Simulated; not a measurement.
**Optical response of Li3SCl (model structure)**

Aim: the dielectric function of Li3SCl (model structure), and the optical constants that follow from it. The structure is a model built here, which may or may not match a known phase. It was built so: All Br replaced by Cl and O replaced by S in the Pm-3m structure of Li3BrO.

Method: DFT, PBE, plane-wave PAW, default files, scalar-relativistic, independent-particle optical response without local fields.

## (1) Starting point

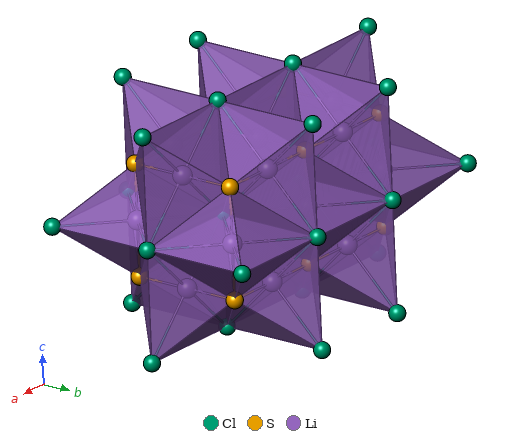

Start, viewed from a free direction; chlorine teal, sulfur orange, lithium purple. 2×1×1 cells are drawn. Some periodic images of atoms are drawn too.

As a file:

```cif
data_structure
_symmetry_space_group_name_H-M 'Pm-3m'
_symmetry_Int_Tables_number 221
_cell_length_a 4.1905
_cell_length_b 4.1905
_cell_length_c 4.1905
_cell_angle_alpha 90.000
_cell_angle_beta 90.000
_cell_angle_gamma 90.000
_cell_volume 73.59
loop_
_atom_site_label
_atom_site_type_symbol
_atom_site_symmetry_multiplicity
_atom_site_Wyckoff_symbol
_atom_site_fract_x
_atom_site_fract_y
_atom_site_fract_z
_atom_site_occupancy
Cl1 Cl 1 b 0.50000 0.50000 0.50000 1
S1 S 1 a 0.00000 0.00000 0.00000 1
Li1 Li 3 d 0.00000 0.00000 0.50000 1
```

## (2) Relaxation

Spectra hang on bond lengths, so the cell is first brought to its minimum.

This step: DFT, PBE, plane-wave PAW, default files, scalar-relativistic, relaxation.

The input, input.yaml:

```yaml
crystal:
  lattice:
    - [4.19048842, 0.0, 0.0]
    - [0.0, 4.19048842, 0.0]
    - [0.0, 0.0, 4.19048842]
  atoms:
    - { symbol: Cl, position: [0.5, 0.5, 0.5] }
    - { symbol: S, position: [0.0, 0.0, 0.0] }
    - { symbol: Li, position: [0.0, 0.0, 0.5] }
    - { symbol: Li, position: [0.0, 0.5, 0.0] }
    - { symbol: Li, position: [0.5, 0.0, 0.0] }
kpoints:
  mp_grid: { grid: [5, 5, 5] }
scf:
  occupations: { method: fermi_dirac, width: 0.05 }
hamiltonian:
  xc: pbe
  pseudopotentials: { kind: paw }
output:
  forces: true
  stress: true
relax:
  f_tol: 0.02
  max_steps: 50
  cell: {}
```

On the command line:

```console
$ dft run input.yaml --threads 4 --pin off --max-ram 8192MiB --backend cpu --events-out ev --progress --plain --runs-dir out
```

Numbers of over 12 decimals in the logs are rounded to 6 here.

The program printed:

```text
Engine: dft, x86_64-unknown-linux-gnu
Pseudopotentials: kind: paw
Pseudopotential: Cl, paw, valence charge 7, recommended cutoff 420 eV (normal), Cl.paw
Pseudopotential: S, paw, valence charge 6, recommended cutoff 420 eV (normal), S.paw
Pseudopotential: Li, paw, valence charge 3, recommended cutoff 420 eV (normal), Li.paw
Functional definition: PBE
  parameter kappa = 0.804
  parameter beta = 0.066725
  exchange = pbe_x(kappa = kappa, mu = beta*pi^2/3)
  correlation = pbe_c(beta = beta)
Crystal: 5 atoms, lattice volume = 73.586 Å³
Basis set: ecut = 420 eV, 1419 PW (Γ), exchange–correlation on 60×60×60 points (8 copies of the dense FFT grid, shifted against one another)
Bands: 16, of which v1, the nominal top of the filled ones, is band 11 counted from 1 (10 counted from 0)
Symmetry: 48 space group operations
Space group: Pm-3m (ITA 221), of the structure as read, at distance tolerance 4.2e-5 Å
k-points: 10 of 125
Non-local potential: Cl, projectors of the file, l = 0: 2, l = 1: 2, l = 2: 2
Non-local potential: S, projectors of the file, l = 0: 2, l = 1: 2, l = 2: 2
Non-local potential: Li, projectors of the file, l = 0: 3, l = 1: 2, l = 2: 1
PAW form: soft (Blöchl's): semilocal exchange-correlation on the pseudo side does not see the compensation charge
PAW one-centre angular grid: Cl, 110 points (default); XC on 64 Gauss nodes
PAW one-centre angular grid: S, 110 points (default); XC on 64 Gauss nodes
PAW one-centre angular grid: Li, 110 points (default); XC on 64 Gauss nodes
Initial density: superposition of atomic densities (neutral atoms: chi_scale 0, normalization atom), corrected by the library's trained network
Initial wavefunctions: pseudopotential atomic-orbital guess
Functional: x = pbe(κ = 0.804, μ = 0.219515), c = pbe(β = 0.066725)
SCF iter   1: F=—  HF=-2601.717054 eV  |F-HF|=—  |Δ(HF+E_count)|=         —  Δρ=1.82e-3  dr2=6.36e-3  ethr=1.77e-3  ⟨swp⟩=5.5  Hψ=826  notcnv=0
preconditioner: auto → Resta (q_TF=auto, 2.231 Å⁻¹)  ε∞=3.2  [insulator: Δε(μ)=4.271 eV  Ē_g=11.578 eV  σ=0.050 eV  W_gap=1.00  n_scr=18 (ndim 8)  ℏωp=17.3 eV  f_vac=0.000  D(μ)=0.00/eV (n_scr^D=0)  ε∞_Penn≈3.2]
SCF iter   2: F=—  HF=-2601.714083 eV  |F-HF|=—  |Δ(HF+E_count)|=   2.97e-3  Δρ=5.81e-4  dr2=5.92e-4  ethr=2.89e-5  ⟨swp⟩=1.8  Hψ=268  notcnv=0
SCF iter   3: F=—  HF=-2601.713917 eV  |F-HF|=—  |Δ(HF+E_count)|=   1.65e-4  Δρ=2.93e-4  dr2=1.04e-4  ethr=2.69e-6  ⟨swp⟩=2.0  Hψ=174  notcnv=0
SCF iter   4: F=—  HF=-2601.713913 eV  |F-HF|=—  |Δ(HF+E_count)|=   4.71e-6  Δρ=6.35e-5  dr2=2.96e-6  ethr=4.71e-7  ⟨swp⟩=2.3  Hψ=208  notcnv=0
SCF iter   5: F=—  HF=-2601.714130 eV  |F-HF|=—  |Δ(HF+E_count)|=   2.17e-4  Δρ=1.55e-5  dr2=1.62e-7  ethr=1.35e-8  ⟨swp⟩=2.0  Hψ=260  notcnv=0
SCF iter   6: F=-2601.714130 eV  HF=-2601.714130 eV  |F-HF|=1.92e-9  |Δ(HF+E_count)|=   1.45e-7  Δρ=2.02e-6  dr2=2.59e-9  ethr=4.55e-10  ⟨swp⟩=4.0  Hψ=495  notcnv=0
SCF 1 converged in 6 iterations: F = -2601.714130 eV  dr2 = 2.59e-9
  greatest PAW one-centre occupation: 1.000 electrons in one spin orbital (limit 2), on the Li atom at site 2 (counted from 0), in its partial waves of l = 0
relax step   1: F+E_penalty+E_count = -2601.71412994 eV  Δ(F+E_penalty+E_count) = +0.000e0 eV  max|allowed force component| = 2.015e-30 eV/Å  Δτ_max = 0.0000 Å  P = +13.501 GPa  Ω = 73.586 Å³  (6 SCF iters, dr2 threshold 1.00e-7 eV, accepted)
Crystal: 5 atoms, lattice volume = 83.167 Å³
Basis set: ecut = 420 eV, 1647 PW (Γ), exchange–correlation on 60×60×60 points (8 copies of the dense FFT grid, shifted against one another)
Initial density: handed on by an earlier stage of this run
Initial wavefunctions: those handed on with the density
iter 1 solved again at ethr=9.89e-4 eV; its pass at ethr=3.10e-3 eV (dr2=2.18e-1 eV) is discarded
SCF iter   1: F=—  HF=-2602.354243 eV  |F-HF|=—  |Δ(HF+E_count)|=         —  Δρ=9.09e-3  dr2=2.16e-1  ethr=9.89e-4  ⟨swp⟩=1.0  Hψ=1024  notcnv=0
preconditioner: auto → Resta (q_TF=auto, 2.186 Å⁻¹)  ε∞=3.1  [insulator: Δε(μ)=4.286 eV  Ē_g=11.158 eV  σ=0.050 eV  W_gap=1.00  n_scr=18 (ndim 8)  ℏωp=16.3 eV  f_vac=0.000  D(μ)=0.00/eV (n_scr^D=0)  ε∞_Penn≈3.1]
SCF iter   2: F=—  HF=-2602.283091 eV  |F-HF|=—  |Δ(HF+E_count)|=   7.12e-2  Δρ=3.24e-3  dr2=2.79e-2  ethr=9.83e-4  ⟨swp⟩=2.1  Hψ=238  notcnv=0
SCF iter   3: F=—  HF=-2602.272890 eV  |F-HF|=—  |Δ(HF+E_count)|=   1.02e-2  Δρ=1.67e-3  dr2=4.06e-3  ethr=1.27e-4  ⟨swp⟩=2.1  Hψ=278  notcnv=0  defer=9
SCF iter   4: F=—  HF=-2602.272066 eV  |F-HF|=—  |Δ(HF+E_count)|=   8.23e-4  Δρ=2.72e-4  dr2=6.68e-5  ethr=1.85e-5  ⟨swp⟩=2.5  Hψ=211  notcnv=0  defer=9
SCF iter   5: F=—  HF=-2602.272398 eV  |F-HF|=—  |Δ(HF+E_count)|=   3.32e-4  Δρ=7.54e-5  dr2=4.54e-6  ethr=3.04e-7  ⟨swp⟩=2.0  Hψ=231  notcnv=0  defer=9
SCF iter   6: F=-2602.272403 eV  HF=-2602.272402 eV  |F-HF|=2.72e-7  |Δ(HF+E_count)|=   4.55e-6  Δρ=1.32e-5  dr2=1.49e-7  ethr=2.27e-9  ⟨swp⟩=4.3  Hψ=510  notcnv=0
SCF 2 converged in 6 iterations: F = -2602.272403 eV  dr2 = 1.49e-7
  greatest PAW one-centre occupation: 1.000 electrons in one spin orbital (limit 2), on the Li atom at site 3 (counted from 0), in its partial waves of l = 0
relax step   2: F+E_penalty+E_count = -2602.27240256 eV  Δ(F+E_penalty+E_count) = -5.583e-1 eV  max|allowed force component| = 6.689e-31 eV/Å  Δτ_max = 0.0000 Å  P = +5.852 GPa  Ω = 83.167 Å³  energy of the carried Pulay correction = -1.113e-4 eV  (6 SCF iters, dr2 threshold 5.00e-7 eV, accepted)
Crystal: 5 atoms, lattice volume = 92.342 Å³
Basis set: ecut = 420 eV, 1839 PW (Γ), exchange–correlation on 60×60×60 points (8 copies of the dense FFT grid, shifted against one another)
iter 1 solved again at ethr=6.23e-4 eV; its pass at ethr=3.10e-3 eV (dr2=1.37e-1 eV) is discarded
SCF iter   1: F=—  HF=-2602.522798 eV  |F-HF|=—  |Δ(HF+E_count)|=         —  Δρ=6.73e-3  dr2=1.37e-1  ethr=6.23e-4  ⟨swp⟩=1.0  Hψ=1040  notcnv=0
preconditioner: auto → Resta (q_TF=auto, 2.148 Å⁻¹)  ε∞=3.1  [insulator: Δε(μ)=4.203 eV  Ē_g=10.775 eV  σ=0.050 eV  W_gap=1.00  n_scr=18 (ndim 8)  ℏωp=15.5 eV  f_vac=0.000  D(μ)=0.00/eV (n_scr^D=0)  ε∞_Penn≈3.1]
SCF iter   2: F=—  HF=-2602.477828 eV  |F-HF|=—  |Δ(HF+E_count)|=   4.50e-2  Δρ=2.43e-3  dr2=1.77e-2  ethr=6.23e-4  ⟨swp⟩=2.3  Hψ=246  notcnv=0
SCF iter   3: F=—  HF=-2602.471494 eV  |F-HF|=—  |Δ(HF+E_count)|=   6.33e-3  Δρ=1.28e-3  dr2=2.97e-3  ethr=8.03e-5  ⟨swp⟩=2.0  Hψ=257  notcnv=0  defer=5
SCF iter   4: F=—  HF=-2602.470901 eV  |F-HF|=—  |Δ(HF+E_count)|=   5.93e-4  Δρ=2.21e-4  dr2=4.88e-5  ethr=1.35e-5  ⟨swp⟩=2.6  Hψ=215  notcnv=0  defer=5
SCF iter   5: F=—  HF=-2602.471186 eV  |F-HF|=—  |Δ(HF+E_count)|=   2.85e-4  Δρ=5.86e-5  dr2=3.30e-6  ethr=2.22e-7  ⟨swp⟩=2.0  Hψ=252  notcnv=0  defer=5
SCF iter   6: F=-2602.471192 eV  HF=-2602.471192 eV  |F-HF|=2.37e-7  |Δ(HF+E_count)|=   5.45e-6  Δρ=1.13e-5  dr2=1.00e-7  ethr=2.27e-9  ⟨swp⟩=4.5  Hψ=510  notcnv=0
SCF 3 converged in 6 iterations: F = -2602.471192 eV  dr2 = 1.00e-7
  greatest PAW one-centre occupation: 1.000 electrons in one spin orbital (limit 2), on the Li atom at site 4 (counted from 0), in its partial waves of l = 0
relax step   3: F+E_penalty+E_count = -2602.47119205 eV  Δ(F+E_penalty+E_count) = -1.988e-1 eV  max|allowed force component| = 9.014e-31 eV/Å  Δτ_max = 0.0000 Å  P = +1.445 GPa  Ω = 92.342 Å³  energy of the carried Pulay correction = -2.059e-4 eV  (6 SCF iters, dr2 threshold 5.00e-7 eV, accepted)
[...]
relax step   4: F+E_penalty+E_count = -2602.48912553 eV  Δ(F+E_penalty+E_count) = -1.793e-2 eV  max|allowed force component| = 1.336e-30 eV/Å  Δτ_max = 0.0000 Å  P = +0.252 GPa  Ω = 95.804 Å³  energy of the carried Pulay correction = -2.390e-4 eV  (6 SCF iters, dr2 threshold 5.00e-7 eV, accepted)
[...]
relax step   5: F+E_penalty+E_count = -2602.48975538 eV  Δ(F+E_penalty+E_count) = -6.298e-4 eV  max|allowed force component| = 1.740e-30 eV/Å  Δτ_max = 0.0000 Å  P = +0.004 GPa  Ω = 96.605 Å³  energy of the carried Pulay correction = -2.465e-4 eV  (5 SCF iters, dr2 threshold 1.59e-7 eV, accepted)
[...]
relax step   6: F+E_penalty+E_count = -2602.49228736 eV  Δ(F+E_penalty+E_count) = -2.532e-3 eV  max|allowed force component| = 1.715e-30 eV/Å  Δτ_max = 0.0000 Å  P = +0.059 GPa  Ω = 96.605 Å³  stress off target by 5.87e-2 GPa  SCF on the basis re-selected at this cell (its energy is not comparable with the rows above)  (7 SCF iters)
[...]
relax step   7: F+E_penalty+E_count = -2602.49232164 eV  Δ(F+E_penalty+E_count) = -3.428e-5 eV  max|allowed force component| = 9.475e-31 eV/Å  Δτ_max = 0.0000 Å  P = +0.002 GPa  Ω = 96.796 Å³  energy of the carried Pulay correction = -1.924e-6 eV  (5 SCF iters, dr2 threshold 8.60e-9 eV, accepted)
iter 1 solved again at ethr=3.80e-7 eV; its pass at ethr=3.10e-3 eV (dr2=8.36e-5 eV) is discarded
SCF iter   1: F=—  HF=-2602.492461 eV  |F-HF|=—  |Δ(HF+E_count)|=         —  Δρ=4.85e-6  dr2=1.48e-8  ethr=3.80e-7  ⟨swp⟩=3.0  Hψ=1238  notcnv=0
eigensolver tolerance schedule: the retry pair's looser diagonalisation over-reported the residual by 5650.02 of it (diagonalisation noise at 2.26 of the residual, at the tolerance the schedule requests for it); recorded, not acted on — ethr = c·dr2/N_el stays at c = 1.0e-1
preconditioner: auto → Resta (q_TF=auto, 2.131 Å⁻¹)  ε∞=3.1  [insulator: Δε(μ)=4.126 eV  Ē_g=10.544 eV  σ=0.050 eV  W_gap=1.00  n_scr=18 (ndim 8)  ℏωp=15.1 eV  f_vac=0.000  D(μ)=0.00/eV (n_scr^D=0)  ε∞_Penn≈3.1]
SCF iter   2: F=—  HF=-2602.492324 eV  |F-HF|=—  |Δ(HF+E_count)|=   1.37e-4  Δρ=2.52e-6  dr2=6.37e-9  ethr=6.73e-11  ⟨swp⟩=3.0  Hψ=368  notcnv=0
SCF iter   3: F=—  HF=-2602.492324 eV  |F-HF|=—  |Δ(HF+E_count)|=   1.12e-9  Δρ=1.60e-6  dr2=2.20e-9  ethr=2.90e-11  ⟨swp⟩=1.1  Hψ=166  notcnv=0
SCF iter   4: F=—  HF=-2602.492324 eV  |F-HF|=—  |Δ(HF+E_count)|=   1.68e-9  Δρ=5.11e-7  dr2=1.46e-10  ethr=1.00e-11  ⟨swp⟩=2.0  Hψ=230  notcnv=0
SCF iter   5: F=-2602.492324 eV  HF=-2602.492324 eV  |F-HF|=3.18e-12  |Δ(HF+E_count)|=  3.47e-10  Δρ=1.08e-7  dr2=1.47e-11  ethr=1.00e-12  ⟨swp⟩=4.1  Hψ=495  notcnv=0
SCF 8 converged in 5 iterations: F = -2602.492324 eV  dr2 = 1.47e-11
relax step   8: F+E_penalty+E_count = -2602.49232380 eV  Δ(F+E_penalty+E_count) = -2.153e-6 eV  max|allowed force component| = 1.439e-30 eV/Å  Δτ_max = 0.0000 Å  P = +0.002 GPa  Ω = 96.796 Å³  stress off target by 2.07e-3 GPa  SCF on the basis re-selected at this cell (its energy is not comparable with the rows above)  (5 SCF iters)
basis re-selected at this cell: Δ(F+E_penalty+E_count) = -2.153e-6 eV, ΔP = -0.000 GPa vs the last step (what re-selecting the basis moved, of the pressure what is left beyond the Pulay correction that the steps carried, after the strain that the cell walked since its last selection, with what the two solves' SCF thresholds leave and, on support functions, any second-order correction that the steps lacked; it is no m [...]
SCF converged after 5 iterations
Free energy (F): -2602.492324 eV
Harris-Foulkes:  -2602.492324 eV  (|F-HF|=3.18e-12)
Internal energy: -2602.492324 eV  (E = F + TS)
E sigma→0 (E₀):  -2602.492324 eV
Fermi energy:    2.906118 eV
--- Per-component energies (eV) ---
  E_band       = -306.388133
  E_kinetic    = 334.830001
  E_local      = -792.802625  (includes V_loc(G=0)·N_el)
  E_nonlocal   = -42.779711
  E_hartree    = 243.631271
  E_xc         = -237.987512
  E_vxc        = -252.877976  (∫ρ·V_xc dr)
  E_paw        = -1322.787272  (= ΣΔE_a)
  E_vpaw       = -40.020519  (= ΣTr[D̂ρ^β])
  E_aug_tail   = 0.000137  (compensation charges beyond the density's cutoff)
  E_ewald      = -784.596613
  E_smearing   = -0.000000  (= −TS)
  E_closure    = -0.000000  (closes the sum)
  Σ components = -2602.492324   (vs F -2602.492324, Δ=0.00e0)
--- Forces (eV/Å), atoms counted from 1 ---
  atom   1  Cl     0.00000000     0.00000000     0.00000000
  atom   2  S      0.00000000     0.00000000    -0.00000000
  atom   3  Li     0.00000000    -0.00000000    -0.00000000
  atom   4  Li    -0.00000000    -0.00000000    -0.00000000
  atom   5  Li    -0.00000000     0.00000000     0.00000000
  max |Σ_I F_I| component: 2.01e-30 eV/Å
--- Stress (GPa, compression-positive) ---
        0.002072      -0.000000      -0.000000
       -0.000000       0.002072      -0.000000
       -0.000000      -0.000000       0.002072
  P = ⅓ Tr σ = 0.0021 GPa (0.021 kbar)
--- Relaxed structure (6 steps of the walk, 6 accepted, 2 SCFs on fresh bases) ---
  F+E_penalty+E_count = -2602.49232380 eV   max|allowed force component| = 1.439e-30 eV/Å   (the final SCF, on the basis selected at the relaxed cell)
  cell:  # Å, volume = 96.7965 Å³
    - [4.591485, 0, 0]
    - [0, 4.591485, 0]
    - [0, 0, 4.591485]
  atoms:
    - { symbol: Cl, position: [0.5, 0.5, 0.5] }
    - { symbol: S, position: [0, 0, 0] }
    - { symbol: Li, position: [0, 0, 0.5] }
    - { symbol: Li, position: [0, 0.5, 0] }
    - { symbol: Li, position: [0.5, 0, 0] }
```

The job ended after 1.8 s (4 threads of Intel Xeon 6975P-C (Granite Rapids), shared host; peak memory 0.43 GiB).

Step by step:

| step | energy less that of the first step (eV) | largest force component (eV/Å) | pressure (GPa) | volume (Å³) |
| --- | --- | --- | --- | --- |
| 1 | 0.0000 | 0.0000 | 13.50 | 73.59 |
| 2 | -0.5583 | 0.0000 | 5.85 | 83.17 |
| 3 | -0.7571 | 0.0000 | 1.45 | 92.34 |
| 4 | -0.7750 | 0.0000 | 0.25 | 95.80 |
| 5 | -0.7756 | 0.0000 | 0.00 | 96.61 |
| 6* | -0.7782 | 0.0000 | 0.06 | 96.61 |
| 7 | -0.7782 | 0.0000 | 0.00 | 96.80 |
| 8* | -0.7782 | 0.0000 | 0.00 | 96.80 |

Relaxation steps marked * repeat the geometry before them on a plane-wave basis chosen anew for their cell, so energy and pressure can jump there.

Forces are held to the 48 operations that the run works with; a distortion that breaks them can't arise in this run.

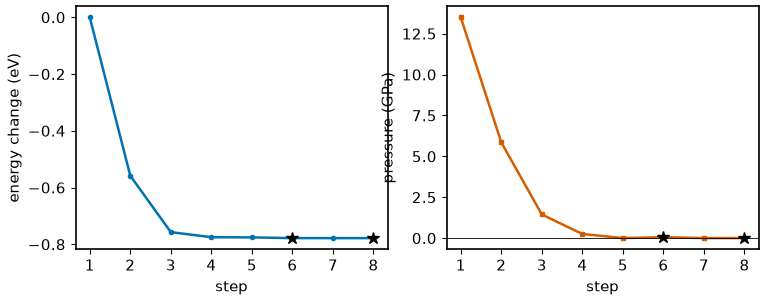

Energy and pressure along the relaxation. Stars mark steps on a basis chosen anew.

```csv
"conventional cell, symmetrised",before,after,change
a (Å),4.190,4.591,+9.6 %
b (Å),4.190,4.591,+9.6 %
c (Å),4.190,4.591,+9.6 %
volume (Å³/atom),14.72,19.36,+31.5 %
```

Final coordinates:

```cif
data_structure
_symmetry_space_group_name_H-M 'P 1'
_symmetry_Int_Tables_number 1
_cell_length_a 4.5915
_cell_length_b 4.5915
_cell_length_c 4.5915
_cell_angle_alpha 90.000
_cell_angle_beta 90.000
_cell_angle_gamma 90.000
_cell_volume 96.80
loop_
_atom_site_label
_atom_site_type_symbol
_atom_site_fract_x
_atom_site_fract_y
_atom_site_fract_z
_atom_site_occupancy
Cl1 Cl 0.50000 0.50000 0.50000 1
S2 S 0.00000 0.00000 0.00000 1
Li3 Li 0.00000 0.00000 0.50000 1
Li4 Li 0.00000 0.50000 0.00000 1
Li5 Li 0.50000 0.00000 0.00000 1
```

The relaxation ends with a pressure of 0.00 GPa.

[end of part 1 of 2]

[Logs are printed without paths, hosts, clocks, repeated set-up lines and the standing remarks that a program may print on its own settings, such as how far it seeks lower states.]

[Hosts, paths, dates, database ids (printed as entryN), source tags and the programs' standing remarks are cut or masked in the printed files.]
